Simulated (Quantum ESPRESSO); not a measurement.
# KMgF3 (cubic perovskite type): gap and tunnelling decay against the lattice constant, part 3 of 4

Wanted: energy, gap and decay constants of KMgF3 (cubic perovskite type) over a range of lattice constants.

Quantum ESPRESSO 7.5; plane-wave DFT, PBE, GBRV ultrasoft pseudopotentials.

So far: Set-up; Self-consistent run, a = 3.905 Å; Complex band structure, a = 3.905 Å; Ground state, a = 4.03 Å.

## (5) Complex band structure, a = 4.03 Å

Level of this step: complex band structure by pwcond; plane-wave DFT, PBE, GBRV ultrasoft pseudopotentials (Quantum ESPRESSO).

The input, a1.cbs.in:

```
&inputcond
  outdir = './out'
  prefixl = 'a1.scf'
  band_file = 'a1.cbs'
  ikind = 0
  ewind = 4.0
  epsproj = 1e-05
  nz1 = 7
  energy0 = 9.45
  denergy = -0.35
/
3
  0.00000000 0.00000000 1.00000000
  0.50000000 0.00000000 1.00000000
  0.50000000 0.50000000 1.00000000
31
```

Started as:

```bash
OMP_NUM_THREADS=1 mpirun -n 2 pwcond.x -in a1.cbs.in > a1.cbs.out
```

Output:

```text
[banner, memory and clock lines left out]
Program PWCOND v.7.5 starts
[citation notice left out]

[...]
./out/a1.scf.save/

     IMPORTANT: XC functional enforced from input :
     Exchange-correlation= PBE
                           (   1   4   3   4   0   0   0)
     Any further DFT definition will be discarded
     Please, verify this is what you really want

     Reading collected, re-writing distributed wavefunctions

===== INPUT FILE containing the left lead =====

     GEOMETRY:

     lattice parameter (alat)  =       7.6156  a.u.
[...]
Right moving states:
   k1(2pi/a)   k2(2pi/a)   E-Ef (eV)
   0.0838882  -0.0000000  -0.7000000
   0.0838882  -0.0000000  -0.7000000
 Left moving states:
   k1(2pi/a)   k2(2pi/a)   E-Ef (eV)
  -0.0838881  -0.0000000  -0.7000000
  -0.0838881  -0.0000000  -0.7000000

---  E-Ef =   -1.0500000  k =    0.5000000   0.5000000
---  ie =         31  ik =          3
 Nchannels of the left tip =            2
 Right moving states:
   k1(2pi/a)   k2(2pi/a)   E-Ef (eV)
  -0.0466102   0.0000000  -1.0500000
  -0.0466102   0.0000000  -1.0500000
 Left moving states:
   k1(2pi/a)   k2(2pi/a)   E-Ef (eV)
   0.0466106   0.0000000  -1.0500000
   0.0466106   0.0000000  -1.0500000

[...]
```

Wall time 65 s (2 MPI ranks of Intel Xeon 6975P-C (Granite Rapids), shared host); peak memory 0.18 GiB; 2.1 min of CPU time.

This step gave:

* peak of the smallest κ at the zone centre: 0.546 Å⁻¹
* energy of the peak at the zone centre: 2.8 eV

K across = (0, 0) in the cell's reciprocal vectors; values within 0.0025 1/Å of each other count once, columns are sorted by size at each energy, a dash where no further value was kept. Im kz of the slowest decaying states against energy, zero at the highest filled level of the SCF mesh:

| energy (eV) | decay 1 (Å⁻¹) | decay 2 (Å⁻¹) | decay 3 (Å⁻¹) |
| --- | --- | --- | --- |
| -1.05 | 0.396 | 0.454 | 0.668 |
| -0.35 | 0.432 | 0.48 | 0.906 |
| 0.00 | 0.266 | 0.5 | 0.59 |
| 0.35 | 0.363 | 0.636 | 0.673 |
| 0.70 | 0.425 | 0.715 | 0.727 |
| 1.40 | 0.498 | 0.791 | 0.811 |
| 2.10 | 0.534 | 0.823 | 0.868 |
| 2.80 | 0.546 | 0.837 | 0.903 |
| 3.15 | 0.544 | 0.839 | 0.912 |
| 3.85 | 0.529 | 0.835 | 0.888 |
| 4.55 | 0.496 | 0.821 | 0.858 |
| 5.25 | 0.443 | 0.799 | 0.821 |
| 5.60 | 0.408 | 0.784 | 0.8 |
| 6.30 | 0.309 | 0.749 | 0.752 |
| 7.00 | 0.099 | 0.695 | 0.703 |
| 7.70 | 0.626 | 0.643 | 0.883 |
| 8.05 | 0.586 | 0.607 | 0.868 |
| 8.75 | 0.488 | 0.515 | 0.831 |
| 9.45 | 0.347 | 0.372 | 0.783 |

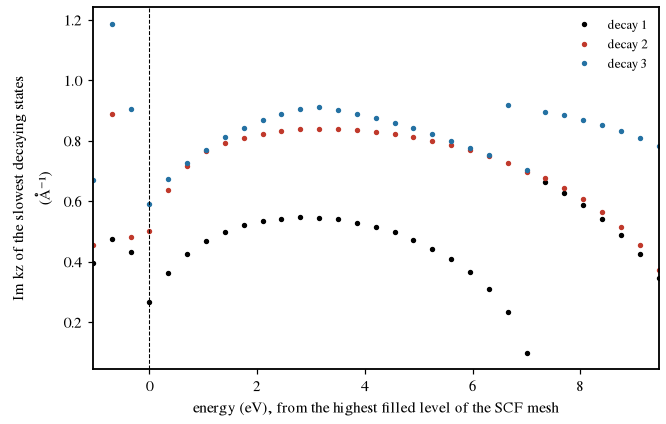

Im kz of the slowest decaying states, plotted against energy.

## (6) SCF with pw.x, a = 4.154 Å

The input, a2.scf.in:

```
&control
  prefix = 'a2.scf'
  outdir = './out'
  pseudo_dir = './pseudo'
  calculation = 'scf'
  tprnfor = .true.
/
&system
  ibrav = 0
  nat = 5
  ntyp = 3
  ecutwfc = 40
  ecutrho = 200
  occupations = 'fixed'
  nbnd = 24
/
&electrons
  conv_thr = 1e-09
  mixing_beta = 0.6
  electron_maxstep = 120
/
ATOMIC_SPECIES
  K   39.0983  k_pbe_v1.4.uspp.F.UPF
  F   18.9984  f_pbe_v1.4.uspp.F.UPF
  Mg  24.3050  mg_pbe_v1.4.uspp.F.UPF
CELL_PARAMETERS angstrom
  4.15400000000000 0.00000000000000 0.00000000000000
  0.00000000000000 4.15400000000000 0.00000000000000
  0.00000000000000 0.00000000000000 4.15400000000000
ATOMIC_POSITIONS crystal
  K   0.000000000000 0.000000000000 0.000000000000
  F   0.500000000000 0.500000000000 0.000000000000
  Mg  0.500000000000 0.500000000000 0.500000000000
  F   0.500000000000 0.000000000000 0.500000000000
  F   0.000000000000 0.500000000000 0.500000000000
K_POINTS automatic
  6 6 6 0 0 0
```

Started as:

```bash
OMP_NUM_THREADS=1 mpirun -n 2 pw.x -nk 2 -in a2.scf.in > a2.scf.out
```

Output:

```text
[banner, memory and clock lines left out]
Program PWSCF v.7.5 starts
[...]
Message from routine setup:
[...]
number of electrons       =        40.00
     number of Kohn-Sham states=           24
     kinetic-energy cutoff     =      40.0000  Ry
     charge density cutoff     =     200.0000  Ry
[...]
number of k points=    20
[...]
Dense  grid:    23031 G-vectors     FFT dimensions: (  36,  36,  36)
[...]
Starting wfcs are   25 randomized atomic wfcs
[...]
estimated scf accuracy    <       0.32352743 Ry
[...]
estimated scf accuracy    <       0.11220224 Ry
[...]
estimated scf accuracy    <       0.00374979 Ry
[...]
estimated scf accuracy    <       0.00022034 Ry
[...]
estimated scf accuracy    <       0.00000997 Ry
[...]
estimated scf accuracy    <       0.00000066 Ry
[...]
estimated scf accuracy    <       0.00000002 Ry
[...]
estimated scf accuracy    <          5.3E-09 Ry
[...]
estimated scf accuracy    <          1.1E-09 Ry
[...]
highest occupied, lowest unoccupied level (ev):     1.6921    8.1357
!    total energy              =    -328.88897815 Ry
     estimated scf accuracy    <          2.6E-12 Ry
[...]
one-electron contribution =    -194.97644914 Ry
     hartree contribution      =     112.38191729 Ry
     xc contribution           =     -54.35266351 Ry
     ewald contribution        =    -191.94178279 Ry
     convergence has been achieved in  10 iterations
[...]
Total force =     0.000000     Total SCF correction =     0.000000
[...]
```

The job ended after 8.9 s (2 MPI ranks; peak memory 0.26 GiB; 17 s of CPU time).

Read from the output:

| Quantity | Value |
| --- | --- |
| free energy | -4474.7625 eV |
| valence top, on the run's zero | 1.692 eV |
| conduction bottom, on the run's zero | 8.136 eV |
| gap by band count | 6.444 eV |

The run needed 10 iterations to bring the estimated error under 1e-09 Ry.

## (7) Complex band structure, a = 4.154 Å

a2.cbs.in, as its differences from the input of step 5:

```diff
@@ -2,4 +2,4 @@
   outdir = './out'
-  prefixl = 'a1.scf'
-  band_file = 'a1.cbs'
+  prefixl = 'a2.scf'
+  band_file = 'a2.cbs'
   ikind = 0
```

Started as:

```bash
OMP_NUM_THREADS=1 mpirun -n 2 pwcond.x -in a2.cbs.in > a2.cbs.out
```

Output:

```text
[banner, memory and clock lines left out]
Program PWCOND v.7.5 starts
[citation notice left out]

[...]
./out/a2.scf.save/

     IMPORTANT: XC functional enforced from input :
     Exchange-correlation= PBE
                           (   1   4   3   4   0   0   0)
     Any further DFT definition will be discarded
     Please, verify this is what you really want

     Reading collected, re-writing distributed wavefunctions

===== INPUT FILE containing the left lead =====

     GEOMETRY:

     lattice parameter (alat)  =       7.8499  a.u.
[...]
0.0482367  -0.0000000  -0.7000000
   0.0482367  -0.0000000  -0.7000000
 Left moving states:
   k1(2pi/a)   k2(2pi/a)   E-Ef (eV)
  -0.0482367  -0.0000000  -0.7000000
  -0.0482367  -0.0000000  -0.7000000

---  E-Ef =   -1.0500000  k =    0.5000000   0.5000000
---  ie =         31  ik =          3
 Nchannels of the left tip =            3
 Right moving states:
   k1(2pi/a)   k2(2pi/a)   E-Ef (eV)
  -0.1087484   0.0000000  -1.0500000
  -0.1087484   0.0000000  -1.0500000
   0.4076344   0.0000000  -1.0500000
 Left moving states:
   k1(2pi/a)   k2(2pi/a)   E-Ef (eV)
   0.1087484   0.0000000  -1.0500000
   0.1087484   0.0000000  -1.0500000
  -0.4076342  -0.0000000  -1.0500000

[...]
```

Elapsed: 70 s, on 2 MPI ranks; peak memory 0.18 GiB.

Read from the output:

```
peak of the smallest κ at the zone centre : 0.528 Å⁻¹
energy of the peak at the zone centre     : 2.45 eV
peak of the smallest κ at (1/2, 0)        : 0.875 Å⁻¹
```

K across = (0, 0) in the cell's reciprocal vectors; values within 0.0025 1/Å of each other count once, columns are sorted by size at each energy, a dash where no further value was kept. Im kz of the slowest decaying states against energy, zero at the highest filled level of the SCF mesh:

| energy (eV) | decay 1 (Å⁻¹) | decay 2 (Å⁻¹) | decay 3 (Å⁻¹) |
| --- | --- | --- | --- |
| -1.05 | 0.426 | 0.559 | 0.765 |
| -0.35 | 0.39 | 0.445 | 0.905 |
| 0.00 | 0.269 | 0.505 | 0.587 |
| 0.70 | 0.427 | 0.726 | 0.737 |
| 1.40 | 0.495 | 0.803 | 0.828 |
| 2.10 | 0.524 | 0.835 | 0.888 |
| 3.15 | 0.522 | 0.849 | 0.91 |
| 3.85 | 0.495 | 0.844 | 0.885 |
| 4.55 | 0.448 | 0.829 | 0.854 |
| 5.25 | 0.373 | 0.804 | 0.816 |
| 6.30 | 0.138 | 0.745 | 0.751 |
| 7.00 | 0.687 | 0.702 | 0.924 |
| 7.70 | 0.616 | 0.639 | 0.89 |
| 8.75 | 0.473 | 0.501 | 0.831 |
| 9.45 | 0.316 | 0.337 | 0.785 |

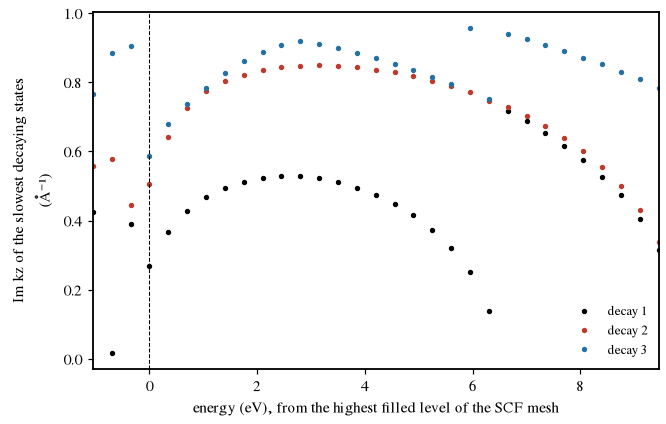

Im kz of the slowest decaying states against energy.

K across = (1/2, 0) in the cell's reciprocal vectors; values within 0.0025 1/Å of each other count once, columns are sorted by size at each energy, a dash where no further value was kept. Im kz of the slowest decaying states against energy, zero at the highest filled level of the SCF mesh:

```csv
energy (eV),decay 1 (Å⁻¹),decay 2 (Å⁻¹),decay 3 (Å⁻¹)
-1.05,0.253,0.284,0.535
0.00,0.1,0.525,0.605
1.05,0.816,0.827,0.956
2.10,0.868,0.973,1.04
3.15,0.874,1.00,1.06
3.85,0.864,0.946,1.10
4.90,0.829,0.861,1.11
5.95,0.767,0.771,1.04
7.00,0.653,0.682,0.916
8.05,0.501,0.538,0.788
9.10,0.216,0.231,0.635
```

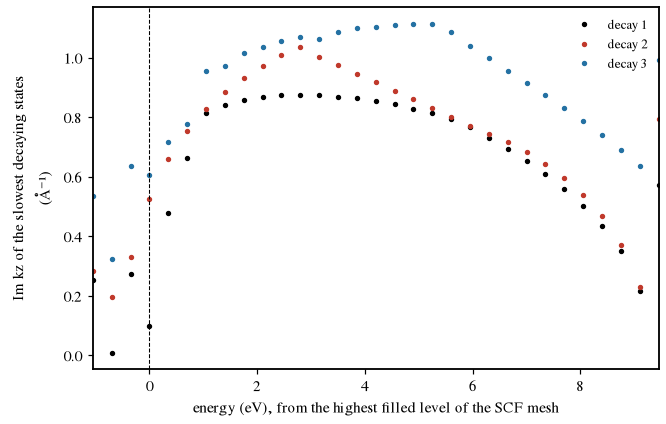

Im kz of the slowest decaying states against energy.

K across = (1/2, 1/2) in the cell's reciprocal vectors; values within 0.0025 1/Å of each other count once, columns are sorted by size at each energy, a dash where no further value was kept. Table of Im kz of the slowest decaying states by energy, zero at the highest filled level of the SCF mesh:

```
energy (eV)  decay 1 (Å⁻¹)  decay 2 (Å⁻¹)  decay 3 (Å⁻¹)
      -1.05          0.473          0.729           1.41
      -0.35          0.512          0.675           1.10
       0.00          0.613          0.737           1.45
       0.35          0.398           0.69          0.786
       0.70          0.536           0.75          0.828
       1.40          0.694           0.84          0.894
       2.10          0.783          0.898          0.946
       2.80          0.834          0.935          0.988
       3.15           0.85          0.946           1.01
       3.85          0.865          0.958           1.03
       4.55          0.862          0.958           1.06
       5.25          0.843          0.946           1.07
       5.60          0.829          0.936           1.07
       6.30           0.79          0.909           1.01
       7.00          0.736           0.87          0.929
       7.70          0.665          0.818          0.842
       8.05          0.621          0.785          0.796
       8.75          0.511          0.697          0.979
       9.45          0.344          0.543          0.583
```

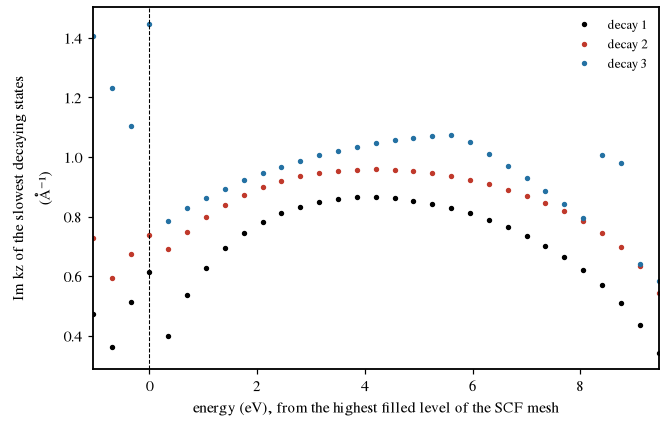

Im kz of the slowest decaying states against energy.

## (8) Self-consistent run, a = 4.279 Å

a3.scf.in, as its differences from the input of step 6:

```diff
@@ -1,3 +1,3 @@
 &control
-  prefix = 'a2.scf'
+  prefix = 'a3.scf'
   outdir = './out'
@@ -26,5 +26,5 @@
 CELL_PARAMETERS angstrom
-  4.15400000000000 0.00000000000000 0.00000000000000
-  0.00000000000000 4.15400000000000 0.00000000000000
-  0.00000000000000 0.00000000000000 4.15400000000000
+  4.27900000000000 0.00000000000000 0.00000000000000
+  0.00000000000000 4.27900000000000 0.00000000000000
+  0.00000000000000 0.00000000000000 4.27900000000000
 ATOMIC_POSITIONS crystal
```

Started as:

```bash
OMP_NUM_THREADS=1 mpirun -n 2 pw.x -nk 2 -in a3.scf.in > a3.scf.out
```

Output:

```text
[banner, memory and clock lines left out]
Program PWSCF v.7.5 starts
[...]
Message from routine setup:
[...]
number of electrons       =        40.00
     number of Kohn-Sham states=           24
     kinetic-energy cutoff     =      40.0000  Ry
     charge density cutoff     =     200.0000  Ry
[...]
number of k points=    20
[...]
Dense  grid:    25341 G-vectors     FFT dimensions: (  40,  40,  40)
[...]
Starting wfcs are   25 randomized atomic wfcs
[...]
estimated scf accuracy    <       0.33736202 Ry
[...]
estimated scf accuracy    <       0.12613192 Ry
[...]
estimated scf accuracy    <       0.00448221 Ry
[...]
estimated scf accuracy    <       0.00025561 Ry
[...]
estimated scf accuracy    <       0.00001394 Ry
[...]
estimated scf accuracy    <       0.00000095 Ry
[...]
estimated scf accuracy    <       0.00000003 Ry
[...]
estimated scf accuracy    <       0.00000001 Ry
[...]
estimated scf accuracy    <          1.8E-09 Ry
[...]
highest occupied, lowest unoccupied level (ev):     1.0077    6.8944
!    total energy              =    -328.87074225 Ry
     estimated scf accuracy    <          1.3E-11 Ry
[...]
one-electron contribution =    -204.00610204 Ry
     hartree contribution      =     115.71325437 Ry
     xc contribution           =     -54.24319822 Ry
     ewald contribution        =    -186.33469636 Ry
     convergence has been achieved in  10 iterations
[...]
Total force =     0.000000     Total SCF correction =     0.000000
[...]
```

The job ended after 8.9 s (2 MPI ranks; peak memory 0.21 GiB).

This step gave:

```
free energy                          : -4474.5144 eV
valence top, on the run's zero       : 1.008 eV
conduction bottom, on the run's zero : 6.894 eV
gap by band count                    : 5.887 eV
```

## (9) Complex bands with pwcond.x, a = 4.279 Å

a3.cbs.in, as its differences from the input of step 7:

```diff
@@ -2,4 +2,4 @@
   outdir = './out'
-  prefixl = 'a2.scf'
-  band_file = 'a2.cbs'
+  prefixl = 'a3.scf'
+  band_file = 'a3.cbs'
   ikind = 0
```

Started as:

```bash
OMP_NUM_THREADS=1 mpirun -n 2 pwcond.x -in a3.cbs.in > a3.cbs.out
```

Output:

```text
[banner, memory and clock lines left out]
Program PWCOND v.7.5 starts
[citation notice left out]

[...]
./out/a3.scf.save/

     IMPORTANT: XC functional enforced from input :
     Exchange-correlation= PBE
                           (   1   4   3   4   0   0   0)
     Any further DFT definition will be discarded
     Please, verify this is what you really want

     Reading collected, re-writing distributed wavefunctions

===== INPUT FILE containing the left lead =====

     GEOMETRY:

     lattice parameter (alat)  =       8.0861  a.u.
[...]
0.0071437  -0.0000000  -0.7000000
   0.0071437  -0.0000000  -0.7000000
 Left moving states:
   k1(2pi/a)   k2(2pi/a)   E-Ef (eV)
  -0.0071436  -0.0000000  -0.7000000
  -0.0071436  -0.0000000  -0.7000000

---  E-Ef =   -1.0500000  k =    0.5000000   0.5000000
---  ie =         31  ik =          3
 Nchannels of the left tip =            3
 Right moving states:
   k1(2pi/a)   k2(2pi/a)   E-Ef (eV)
  -0.1793777   0.0000000  -1.0500000
  -0.1793777   0.0000000  -1.0500000
   0.3423169  -0.0000000  -1.0500000
 Left moving states:
   k1(2pi/a)   k2(2pi/a)   E-Ef (eV)
   0.1793778   0.0000000  -1.0500000
   0.1793778   0.0000000  -1.0500000
  -0.3423168  -0.0000000  -1.0500000

[...]
```

Wall time 79 s (2 MPI ranks); peak memory 0.18 GiB; 2.6 min of CPU time.

Numbers from this step:

| Item | Value |
| --- | --- |
| peak of the smallest κ at the zone centre | 0.512 Å⁻¹ |
| energy of the peak at the zone centre | 2.1 eV |
| peak of the smallest κ at (1/2, 0) | 0.845 Å⁻¹ |

K across = (0, 0) in the cell's reciprocal vectors; values within 0.0025 1/Å of each other count once, columns are sorted by size at each energy, a dash where no further value was kept. The Im kz of the slowest decaying states by energy, zero at the highest filled level of the SCF mesh:

```csv
energy (eV),decay 1 (Å⁻¹),decay 2 (Å⁻¹),decay 3 (Å⁻¹)
-1.05,0.444,0.636,0.843
-0.35,0.329,0.367,0.898
0.00,0.271,0.505,0.582
0.70,0.428,0.737,0.746
1.40,0.49,0.813,0.844
2.10,0.512,0.845,0.908
3.15,0.496,0.858,0.903
3.85,0.457,0.851,0.878
4.55,0.391,0.834,0.845
5.25,0.284,0.806,0.975
6.30,0.733,0.751,0.929
7.00,0.673,0.699,0.893
7.70,0.6,0.632,0.854
8.75,0.029,0.45,0.48
9.45,0.272,0.284,0.73
```

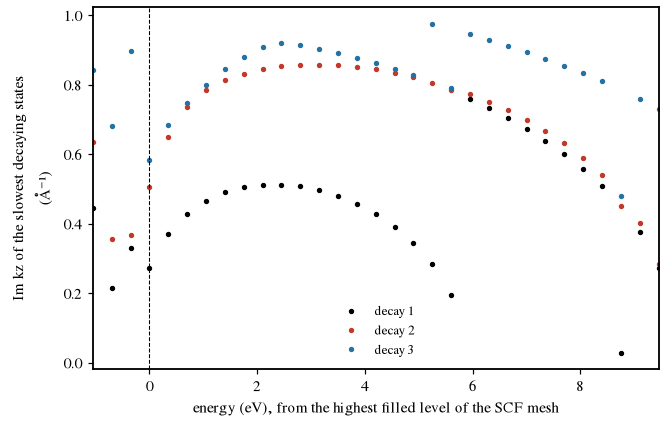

Im kz of the slowest decaying states against energy.

(Continued in part 4 of 4.)

[Logs are printed without paths, hosts, clocks, repeated set-up lines and the standing remarks that a program may print on its own settings, such as how far it seeks lower states.]

[Hosts, paths, dates, database ids (printed as entryN), source tags and the programs' standing remarks are cut or masked in the printed files.]

[Maps of the electrostatic potential energy from the unnamed code leave out the sawtooth potential of an applied field or a dipole correction, so their vacuum need not be flat; planar profiles and work functions include it.]
